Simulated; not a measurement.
## Electronic structure of Cu$_{2}$O (triplet) in real space

Input file:

```
crystal:
  periodic: [false, false, false]
  atoms:
    - {symbol: Cu, position_ang: [-0.054336, -1.294065, -0.016128]}
    - {symbol: Cu, position_ang: [-0.796788, 1.021029, 0.020746]}
    - {symbol: O, position_ang: [0.851133, 0.273027, -0.004617]}
basis:
  gaussian: {orbitals: def2-TZVP, initial_orbitals: start.molden}
magnetization: {spin_polarized: true, initial_magnetization: 2}
hamiltonian: {xc: pbe0, dispersion: d4}
output: {orbitals: {seedname: orbitals}}
```

Launched as:

```sh
dft run in.yaml --threads 2 --pin off --events-out ev --progress --plain --max-ram 4352MiB
```

Geometry: r2SCAN-D4/def2-TZVP.

All numbers below come from an electronic-structure code, UKS PBE0-D4/def2-TZVP.

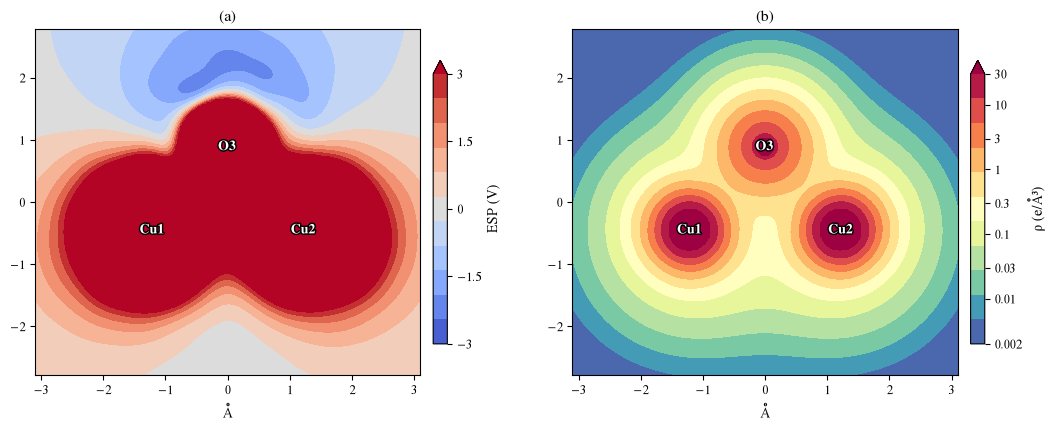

Figure 1. (a) electrostatic potential; (b) electron density on the molecular plane.

> Interpret the plot.

The plane passes through Cu and O nuclei. Cu–O (1.81 Å): the density is about 0.85 e/Å³ at the midpoint. Cu–Cu (2.43 Å): ρ is about 0.29 e/Å³ halfway. In this plane, outside the dense part of the molecule, the potential is most negative (−2.2 V) near O3.

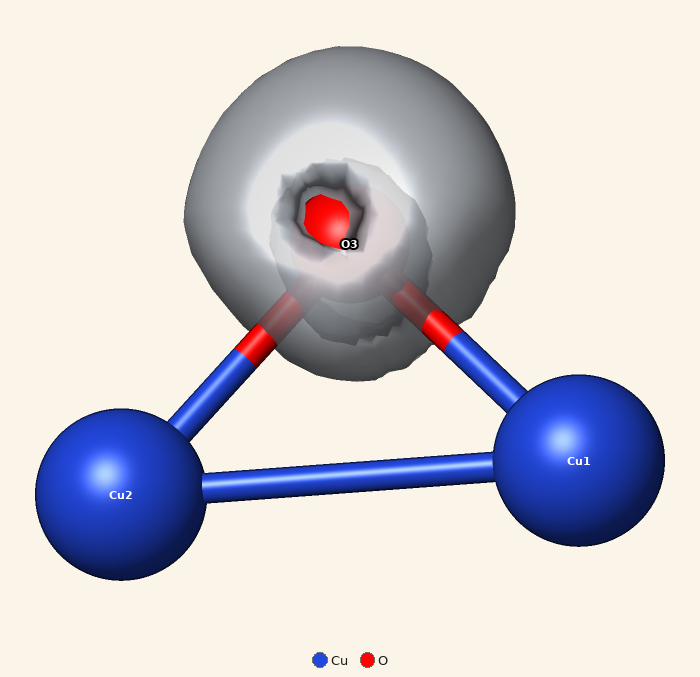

Figure 2. Isosurface of the ELF at 0.75 (grey), seen at a tilt. Only the valence region is drawn (cores and ρ < 0.01 e/Å³ removed).

> Identify the bonds, lone pairs and shells in this picture.

The surface consists of one region wrapped around O (its valence shell).


Cu–O (1.81 Å): the ELF peaks at about 0.85 in the valence shell of O, 0.5 Å from its nucleus, and is about 0.20 at the midpoint. Cu–Cu (2.43 Å): the ELF is about 0.10 at the midpoint.

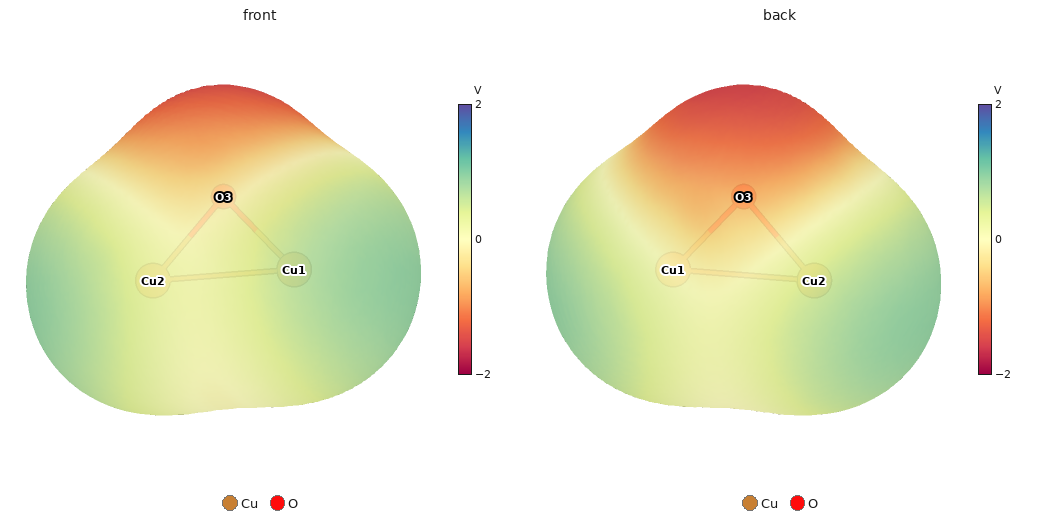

Figure 3. The molecular electrostatic potential painted on the density surface at 0.001 e/bohr³, seen from the front and from behind; the colour scale runs from red (negative) to blue (positive).

> Where is the surface potential most negative and most positive?

The most negative region (about −1.5 V) lies over O3, the most positive (about +0.9 V) over Cu1 and Cu2. O3 is a likely acceptor of a hydrogen bond.

Time and hardware: the PBE0-D4/def2-TZVP single point behind this (3 atoms in its input) took 19 s on 2 threads of Arm Neoverse V1. The host was shared with other jobs. The program was a development build.
